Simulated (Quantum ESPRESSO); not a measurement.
# CdTe: band edges, effective masses and transport, part 5 of 6

Wanted: the gap, valleys, effective masses and constant-relaxation-time transport of CdTe.

Quantum ESPRESSO 7.5; DFT PBEsol, scalar-relativistic, plane waves, GBRV ultrasoft pseudopotentials.

So far, gap on the ground-state mesh (eV): step 2 (a first look on a coarse mesh) 0.648; step 3 (relaxing cell and atoms, occupations fixed, SCF threshold …) 0.630. The relaxed cell has a = 6.495 Å (conventional setting).

### 7. Effective masses

The curvature is taken from levels at small steps around each extremum, in 13 directions and at two step lengths.

Contents of bands.in:

```
&control
  verbosity = 'high'
   calculation = 'bands'
   prefix = 'x'
   outdir = './tmp'
   pseudo_dir = './pseudo'
/
&system
  nbnd = 17
   ibrav = 0
   nat = 2
   ntyp = 2
   ecutwfc = 40.0
   ecutrho = 240.0
   occupations = 'fixed'
/
&electrons
  diago_full_acc = .true.
  diago_thr_init = 1.0d-9
   conv_thr = 1.0d-12
   mixing_beta = 0.7
   electron_maxstep = 100
/
ATOMIC_SPECIES
 Cd    112.4140  Cd.upf
 Te    127.6000  Te.upf
CELL_PARAMETERS angstrom
     0.000000000    3.247700424    3.247700424
     3.247700424    0.000000000    3.247700424
     3.247700424    3.247700424    0.000000000
ATOMIC_POSITIONS crystal
 Cd     0.000000000   0.000000000   0.000000000
 Te     0.250000000   0.250000000   0.250000000
K_POINTS crystal
 106
   0.000000000  0.000000000  0.000000000 1
   0.000000000  0.004135101  0.004135101 1
   0.004135101  0.000000000  0.004135101 1
   0.004135101  0.004135101  0.000000000 1
   0.002923958  0.002923958  0.005847915 1
  -0.002923958  0.002923958  0.000000000 1
   0.002923958  0.005847915  0.002923958 1
  -0.002923958  0.000000000  0.002923958 1
      [... 98 more points cut here ...]
```

Command:

```console
OMP_NUM_THREADS=1 mpirun -n 4 pw.x -nk 4 -in bands.in > bands.out
```

The program printed:

```text
[banner, memory and clock lines left out]
Program PWSCF v.7.5

     Atomic positions and unit cell read from directory:
     ./tmp/x.save/

     Message from routine setup:
     using ibrav=0 with symmetry is DISCOURAGED, use correct ibrav instead

     G-vector sticks info

     bravais-lattice index     =            0
     lattice parameter (alat)  =       8.6794  a.u.
     unit-cell volume          =     462.3326 (a.u.)^3
     number of atoms/cell      =            2
     number of atomic types    =            2
     number of electrons       =        18.00
     number of Kohn-Sham states=           17
     kinetic-energy cutoff     =      40.0000  Ry
     charge density cutoff     =     240.0000  Ry
     Exchange-correlation= SLA  PW   PSX  PSC
                           (   1   4  10   8   0   0   0)

     celldm(1)=   8.679402  celldm(2)=   0.000000  celldm(3)=   0.000000
     celldm(4)=   0.000000  celldm(5)=   0.000000  celldm(6)=   0.000000

     crystal axes: (cart. coord. in units of alat)
               a(1) = (   0.000000   0.707107   0.707107 )
               a(2) = (   0.707107   0.000000   0.707107 )
               a(3) = (   0.707107   0.707107   0.000000 )

     reciprocal axes: (cart. coord. in units 2 pi/alat)
               b(1) = ( -0.707107  0.707107  0.707107 )
               b(2) = (  0.707107 -0.707107  0.707107 )
               b(3) = (  0.707107  0.707107 -0.707107 )

     PseudoPot. # 1 for Cd read from file:
     ./pseudo/Cd.upf
     Pseudo is Ultrasoft + core correction, Zval = 12.0
     Using radial grid of  889 points,  6 beta functions with:
                l(1) =   0
                l(2) =   0
                l(3) =   1
                l(4) =   1
                l(5) =   2
                l(6) =   2
     Q(r) pseudized with  6 coefficients,  rinner =    1.000   1.000   1.000
                                                       1.000   1.000

     PseudoPot. # 2 for Te read from file:
     ./pseudo/Te.upf
     Pseudo is Ultrasoft + core correction, Zval =  6.0
     Using radial grid of  891 points,  5 beta functions with:
                l(1) =   0
                l(2) =   0
                l(3) =   1
                l(4) =   1
                l(5) =   2
     Q(r) pseudized with  6 coefficients,  rinner =    1.800   1.800   1.800
                                                       1.800   1.800

     atomic species   valence    mass     pseudopotential
     Cd               12.00   112.41400     Cd( 1.00)
     Te                6.00   127.60000     Te( 1.00)

     24 Sym. Ops. (no inversion) found

   Cartesian axes

     site n.     atom                  positions (alat units)
         1        Cd     tau(   1) = (   0.0000000   0.0000000   0.0000000  )
         2        Te     tau(   2) = (   0.3535534   0.3535534   0.3535534  )

   Crystallographic axes

     site n.     atom                  positions (cryst. coord.)
         1        Cd     tau(   1) = (  0.0000000  0.0000000  0.0000000  )
         2        Te     tau(   2) = (  0.2500000  0.2500000  0.2500000  )

     number of k points=   106
                       cart. coord. in units 2pi/alat
        k(    1) = (   0.0000000   0.0000000   0.0000000), wk =   0.0188679
        k(    2) = (   0.0058479  -0.0000000   0.0000000), wk =   0.0188679
        k(    3) = (  -0.0000000   0.0058479   0.0000000), wk =   0.0188679
        k(    4) = (   0.0000000  -0.0000000   0.0058479), wk =   0.0188679
        k(    5) = (   0.0041351   0.0041351   0.0000000), wk =   0.0188679
        k(    6) = (   0.0041351  -0.0041351  -0.0000000), wk =   0.0188679
        [...]

                       cryst. coord.
        k(    1) = (   0.0000000   0.0000000   0.0000000), wk =   0.0188679
        k(    2) = (  -0.0000000   0.0041351   0.0041351), wk =   0.0188679
        k(    3) = (   0.0041351  -0.0000000   0.0041351), wk =   0.0188679
        k(    4) = (   0.0041351   0.0041351  -0.0000000), wk =   0.0188679
        k(    5) = (   0.0029240   0.0029240   0.0058479), wk =   0.0188679
        k(    6) = (  -0.0029240   0.0029240  -0.0000000), wk =   0.0188679
        [...]

     Dense  grid:    29003 G-vectors     FFT dimensions: (  45,  45,  45)

     Smooth grid:    15665 G-vectors     FFT dimensions: (  36,  36,  36)

     Dynamical RAM for                 wfc:       0.51 MB

     Dynamical RAM for     wfc (w. buffer):       0.51 MB

     Dynamical RAM for           str. fact:       0.89 MB

     Dynamical RAM for           local pot:       0.00 MB

     Dynamical RAM for          nlocal pot:       0.93 MB

     Dynamical RAM for                qrad:       2.49 MB

     Dynamical RAM for          rho,v,vnew:       3.41 MB

     Dynamical RAM for           G-vectors:       1.78 MB

     Dynamical RAM for          h,s,v(r/c):       0.05 MB

     Dynamical RAM for          <psi|beta>:       0.01 MB

     Dynamical RAM for                 psi:       1.02 MB

     Dynamical RAM for                hpsi:       1.02 MB

     Dynamical RAM for                spsi:       1.02 MB

     Dynamical RAM for      wfcinit/wfcrot:       1.03 MB

     Dynamical RAM for           addusdens:      21.02 MB

     The potential is recalculated from file :
     ./tmp/x.save/charge-density

     negative rho (up, down):  2.240E-02 0.000E+00
     Starting wfcs are   13 randomized atomic wfcs +    4 random wfcs

     Band Structure Calculation
     Davidson diagonalization with overlap

     Computing kpt #:     1  of    27 on this pool

     Computing kpt #:     2  of    27 on this pool

     Computing kpt #:     3  of    27 on this pool

     Computing kpt #:     4  of    27 on this pool

     Computing kpt #:     5  of    27 on this pool

     Computing kpt #:     6  of    27 on this pool

     Computing kpt #:     7  of    27 on this pool

     Computing kpt #:     8  of    27 on this pool

     Computing kpt #:     9  of    27 on this pool

     Computing kpt #:    10  of    27 on this pool

     Computing kpt #:    11  of    27 on this pool

     Computing kpt #:    12  of    27 on this pool

     Computing kpt #:    13  of    27 on this pool

     Computing kpt #:    14  of    27 on this pool

     Computing kpt #:    15  of    27 on this pool

     Computing kpt #:    16  of    27 on this pool

[...]
Computing kpt #:    20  of    27 on this pool

     Computing kpt #:    21  of    27 on this pool

     Computing kpt #:    22  of    27 on this pool

     Computing kpt #:    23  of    27 on this pool

     Computing kpt #:    24  of    27 on this pool

     Computing kpt #:    25  of    27 on this pool

     Computing kpt #:    26  of    27 on this pool

     Computing kpt #:    27  of    27 on this pool

     ethr =  1.00E-09,  avg # of iterations = 73.4

     End of band structure calculation

          k = 0.0000 0.0000 0.0000 (  1989 PWs)   bands (ev):

    -6.2496  -3.2606  -3.2606  -3.2606  -3.0005  -3.0005   4.9479   4.9479
     4.9479   5.5777   9.4500   9.4500   9.4500  12.4325  14.3387  14.3387
    15.1686

          k = 0.0058-0.0000 0.0000 (  1989 PWs)   bands (ev):

    -6.2495  -3.2605  -3.2605  -3.2605  -3.0005  -3.0005   4.9434   4.9475
     4.9475   5.5823   9.4490   9.4507   9.4507  12.4340  14.3326  14.3388
    15.1691

          k =-0.0000 0.0058 0.0000 (  1989 PWs)   bands (ev):

    -6.2495  -3.2605  -3.2605  -3.2605  -3.0005  -3.0005   4.9434   4.9475
     4.9475   5.5823   9.4490   9.4507   9.4507  12.4340  14.3326  14.3388
    15.1691

          k = 0.0000-0.0000 0.0058 (  1989 PWs)   bands (ev):

    -6.2495  -3.2605  -3.2605  -3.2605  -3.0005  -3.0005   4.9434   4.9475
     4.9475   5.5823   9.4490   9.4507   9.4507  12.4340  14.3326  14.3388
    15.1691

     [... levels at further points cut ...]
          k = 0.0127-0.0127-0.0127 (  1983 PWs)   bands (ev):

    -6.2484  -3.2603  -3.2603  -3.2596  -3.0005  -3.0005   4.8828   4.9448
     4.9448   5.6365   9.4461   9.4551   9.4551  12.4528  14.2993  14.2993
    15.1492

     XML data file, pseudopotentials, collected wavefunctions
```

The job ended after 19 s (4 MPI ranks of Arm Neoverse V1, shared host; peak memory 0.09 GiB).

Numbers from this step:

* gap: 0.6297 eV
* least direct gap at the extrema: 0.6297 eV

Principal masses from central differences at 0.008 and 0.03 1/Å; none where several bands meet, where no mass tensor could be fitted or where the gap at the point is too small for a parabola; 0.04 and 0.08 1/Å away from Γ, extrapolated to zero step, since the plane-wave count jumps with k. Band extrema:

```
      band  point  k1  k2  k3  valleys in the zone  degeneracy  E - E_VBM (eV)  direct gap there (eV)  m1 (m_e)  m2 (m_e)  m3 (m_e)  DOS mass of one valley (m_e)  conductivity mass (m_e)  non-parabolicity (1/eV)
conduction      Γ   0   0   0                    1           1          0.6297                 0.6297    0.0531    0.0531    0.0531                        0.0531                   0.0531                      1.6
   valence      Γ   0   0   0                    1           3               0                 0.6297         -         -         -                             -                        -                        -
```

Cartesian directions of the cell. Directional masses, by row:

```
      band  point  branch from the edge  offset from the edge (eV)  m along 100 (m_e)  m along 010 (m_e)  m along 001 (m_e)  m along 110 (m_e)  m along 101 (m_e)  m along 011 (m_e)  m along 111 (m_e)
conduction      Γ                     1                          0             0.0531             0.0531             0.0531             0.0531             0.0531             0.0531             0.0531
   valence      Γ                     1                          0              0.504              0.504              0.504               2.57               2.57               2.57               1.09
   valence      Γ                     2                          0              0.504              0.504              0.504              0.504              0.504              0.504               1.09
   valence      Γ                     3                          0             0.0539             0.0539             0.0539             0.0496             0.0496             0.0496             0.0484
```

Band alignment, in eV, zero at the valence-band maximum:

```
              energy (eV)
conduction Γ         0.63
   valence Γ         0.00
   valence Γ         0.00
   valence Γ         0.00
```

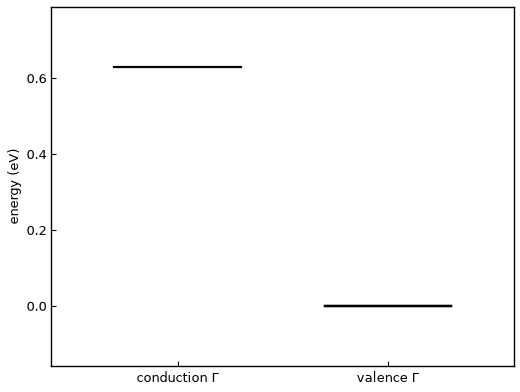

Band alignment.

The refined gap is 0.630 eV, within a few meV of the value on the ground-state mesh. The valence top is threefold here, which spin–orbit coupling would split.

(Continued in part 6 of 6.)

[Launcher and loader lines and one remark on files are left out of these logs.]

[Logs are printed without paths, hosts, clocks, repeated set-up lines and the standing remarks that a program may print on its own settings, such as how far it seeks lower states.]

[Hosts, paths, dates, database ids (printed as entryN), source tags and the programs' standing remarks are cut or masked in the printed files.]
